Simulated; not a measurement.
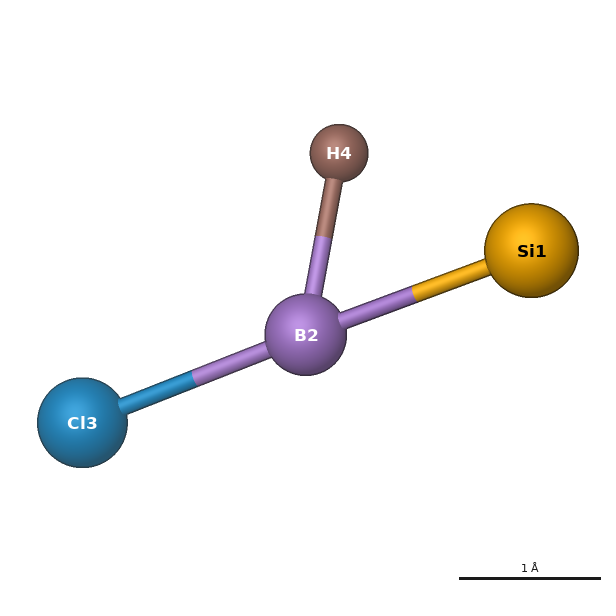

Orthographic view with a scale bar. Charge −1, singlet. The computed structure is the end point of a PBE0-D4/def2-TZVPD optimisation. No frequency run is at hand to confirm it as a minimum.

Give an XYZ file in the frame of the picture: x to the right, y up, z towards the viewer, origin at the mean of the atomic positions.

```xyz
4
BClHSi
Si   1.54   0.28   0.60
B   -0.06  -0.32   0.06
Cl  -1.65  -0.94  -0.47
H    0.17   0.97  -0.19
```

Timing: the PBE0-D4/def2-TZVPD run behind this (4 atoms in its input) took 12 s (wall time) on 2 threads of Arm Neoverse V1. The host was shared with other jobs. The program was a development build.
